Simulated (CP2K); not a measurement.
**SiHClF2 (SMILES F[SiH](F)Cl) at AM1**

What is the vertical ionisation energy of SiHClF2 at AM1? 

The calculation is run with CP2K 2026.2.

6 further runs of the same task are left out: 2 that didn't finish, 4 set aside as unsound or not needed. Runs told in other sessions of the task aren't counted.

## 1. The structure to begin with

The species is SiHClF2 (5 atoms), meant as a singlet with charge 0. As SMILES, `F[SiH](F)Cl`. The coordinates come from a PBE0-D4/def2-TZVP relaxation.

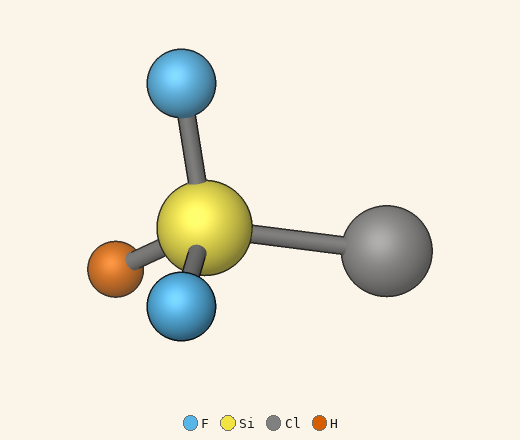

Viewed from a chosen angle; fluorine blue, silicon yellow, chlorine grey, hydrogen orange.

## 2. A single-point energy at AM1

molecule.pdb reads:

```
HETATM    1 F    MOL A   1      -0.340  -0.621   1.420  1.00  0.00           F
HETATM    2 Si   MOL A   1       0.096   0.000   0.038  1.00  0.00          SI
HETATM    3 F    MOL A   1      -0.034   1.567   0.156  1.00  0.00           F
HETATM    4 Cl   MOL A   1      -1.158  -0.656  -1.402  1.00  0.00          CL
HETATM    5 H    MOL A   1       1.485  -0.363  -0.254  1.00  0.00           H
END
```

mol.inp reads:

```
&FORCE_EVAL
   METHOD QUICKSTEP
   &DFT
      ! Quickstep
      &QS
         METHOD AM1
         EPS_DEFAULT 1.0E-10
         &SE
            &COULOMB
               CUTOFF [angstrom] 50
               RC_RANGE [angstrom] 0
            &END COULOMB
            &EXCHANGE
               CUTOFF [angstrom] 50
               RC_RANGE [angstrom] 0
            &END EXCHANGE
         &END SE
      &END QS
      &POISSON
         PERIODIC NONE
         POISSON_SOLVER ANALYTIC
      &END POISSON
      ! self-consistent field
      &SCF
         SCF_GUESS ATOMIC
         EPS_SCF 1.0E-07
         MAX_SCF 80
         ADDED_MOS 2
         &DIAGONALIZATION
            ALGORITHM STANDARD
         &END DIAGONALIZATION
         &MIXING
            METHOD DIRECT_P_MIXING
            ALPHA 0.4
         &END MIXING
      &END SCF
      ! extra output
      &PRINT
         &MOMENTS
            PERIODIC F
            REFERENCE COM
            MAX_MOMENT 1
         &END MOMENTS
         &MO ON
            ENERGIES T
            OCCUPATION_NUMBERS T
            NDIGITS 6
            &EACH
               QS_SCF 0
            &END EACH
            ADD_LAST NUMERIC
         &END MO
         &HIRSHFELD OFF
         &END HIRSHFELD
      &END PRINT
   &END DFT
   &SUBSYS
      ! vacuum box
      &CELL
         ABC 14.6 14.2 14.8
         PERIODIC NONE
      &END CELL
      &TOPOLOGY
         COORD_FILE_NAME molecule.pdb
         COORD_FILE_FORMAT PDB
         CONN_FILE_FORMAT OFF
         &CENTER_COORDINATES
         &END CENTER_COORDINATES
      &END TOPOLOGY
   &END SUBSYS
&END FORCE_EVAL
&GLOBAL
   PROJECT mol
   RUN_TYPE ENERGY
   PRINT_LEVEL MEDIUM
&END GLOBAL
```

Started as:

```sh
$ OMP_NUM_THREADS=1 cp2k.psmp -i mol.inp -o mol.out
```

The program printed:

```text
CP2K| version string:                                       CP2K version 2026.2
[...]
 GLOBAL| Method name                                                        CP2K
[...]
 GLOBAL| Run type                                                         ENERGY
[...]
                             - Atoms:                                          5
[...]
                             - Spherical basis functions:                     17
[...]
 Number of electrons:                                                         26
[...]
     1 P_Mix/Diag. 0.40E+00    0.0     0.71842071       -49.9858124009 -5.00E+01
[...]
    20 DIIS/Diag.  0.34E-07    0.0     0.00000004       -53.1657805550 -3.55E-14
  *** SCF run converged in    20 steps ***
  Core-core repulsion energy [eV]:                           1462.49337099497870
  Core Hamiltonian energy [eV]:                             -2453.56763890843922
  Two-electron integral energy [eV]:                         -911.28038960171853
  Electronic energy [eV]:                                   -2909.20783370929848
  Total energy [eV]:                                        -1446.71446271431978
  Atomic reference energy [eV]:                              1437.03277827684269
  Heat of formation [kcal/mol]:                              -223.26496475303503
[...]
 SE_DIPOLE| Moment [Debye]         -1.48397916       0.08837217      -0.20982604
 SE_DIPOLE| Derivative [a.u.]       0.00000000       0.00000000       0.00000000
 ENERGY| Total FORCE_EVAL ( QS ) energy [hartree]            -53.165780554955099
[...]
```

Wall time 0.24 s (1 thread of Arm Neoverse V2, shared host).

## 3. The doublet cation at the same level

molecule.pdb is that of step 2.

mol.inp reads:

```
&GLOBAL
  PROJECT mol
  RUN_TYPE ENERGY
  PRINT_LEVEL MEDIUM
&END GLOBAL

&FORCE_EVAL
  METHOD Quickstep
  &DFT
    CHARGE 1
    MULTIPLICITY 2
    LSD T
    &QS
      METHOD AM1
      EPS_DEFAULT 1.0E-10
      &SE
        &COULOMB
          CUTOFF [angstrom] 50
          RC_RANGE [angstrom] 0
        &END COULOMB
        &EXCHANGE
          CUTOFF [angstrom] 50
          RC_RANGE [angstrom] 0
        &END EXCHANGE
      &END SE
    &END QS
    &POISSON
      PERIODIC NONE
      POISSON_SOLVER ANALYTIC
    &END POISSON
    &SCF
      SCF_GUESS ATOMIC
      EPS_SCF 1.0E-07
      MAX_SCF 80
      ADDED_MOS 2
      &DIAGONALIZATION
        ALGORITHM STANDARD
      &END DIAGONALIZATION
      &MIXING
        METHOD DIRECT_P_MIXING
        ALPHA 0.4
      &END MIXING
    &END SCF
    &PRINT
      &MOMENTS
        PERIODIC F
        REFERENCE COM
        MAX_MOMENT 1
      &END MOMENTS
      &MO ON
        ENERGIES T
        OCCUPATION_NUMBERS T
        NDIGITS 6
        &EACH
          QS_SCF 0
        &END EACH
        ADD_LAST NUMERIC
      &END MO
      &HIRSHFELD OFF
      &END HIRSHFELD
    &END PRINT
  &END DFT
  &SUBSYS
    &CELL
      ABC 14.6 14.2 14.8
      PERIODIC NONE
    &END CELL
    &TOPOLOGY
      COORD_FILE_NAME molecule.pdb
      COORD_FILE_FORMAT PDB
      CONN_FILE_FORMAT OFF
      &CENTER_COORDINATES
      &END CENTER_COORDINATES
    &END TOPOLOGY
  &END SUBSYS
&END FORCE_EVAL
```

Started as:

```sh
$ OMP_NUM_THREADS=1 cp2k.psmp mol.inp > mol.out
```

The program printed:

```text
CP2K| version string:                                       CP2K version 2026.2
[...]
 GLOBAL| Method name                                                        CP2K
[...]
 GLOBAL| Run type                                                         ENERGY
[...]
                             - Atoms:                                          5
[...]
                             - Spherical basis functions:                     17
[...]
 Number of electrons:                                                         13
[...]
     1 P_Mix/Diag. 0.40E+00    0.0     0.44429074       -49.2510346821 -4.93E+01
[...]
    38 DIIS/Diag.  0.59E-07    0.0     0.00000010       -52.7318617147 -1.42E-13
  *** SCF run converged in    38 steps ***
  Core-core repulsion energy [eV]:                           1462.49337099497870
  Core Hamiltonian energy [eV]:                             -2398.13880183784613
  Two-electron integral energy [eV]:                         -998.52299949575740
  Electronic energy [eV]:                                   -2897.40030158572472
  Total energy [eV]:                                        -1434.90693059074601
  Atomic reference energy [eV]:                              1437.03277827684269
  Heat of formation [kcal/mol]:                                49.02321613266457
[...]
 SE_DIPOLE| Moment [Debye]         -4.32445719       1.04217163       0.75332865
 SE_DIPOLE| Derivative [a.u.]       0.00000000       0.00000000       0.00000000
 ENERGY| Total FORCE_EVAL ( QS ) energy [hartree]            -52.731861714744078
[...]
```

It took 0.28 s on 1 thread of Arm Neoverse V2, shared host.

## 4. Summary of results

Level: AM1.

| quantity | value |
| --- | --- |
| singlet SiHClF2: total energy | -53.16578 Eh |
| singlet SiHClF2: dipole moment | 1.50 D |
| singlet SiHClF2: HOMO energy | -12.03 eV |
| singlet SiHClF2: LUMO energy | -0.56 eV |
| singlet SiHClF2: HOMO–LUMO gap | 11.47 eV |
| singlet SiHClF2: heat of formation | -223.3 kcal/mol |
| doublet cation: total energy | -52.73186 Eh |
| doublet cation: HOMO energy (highest over α and β) | -18.46 eV |
| doublet cation: LUMO energy (lowest over α and β) | -11.57 eV |
| doublet cation: heat of formation | 49.0 kcal/mol |
| vertical ionisation energy (to the doublet cation) | 11.808 eV |

**Reading.** The vertical ionisation energy comes to 11.81 eV (1139 kJ/mol).
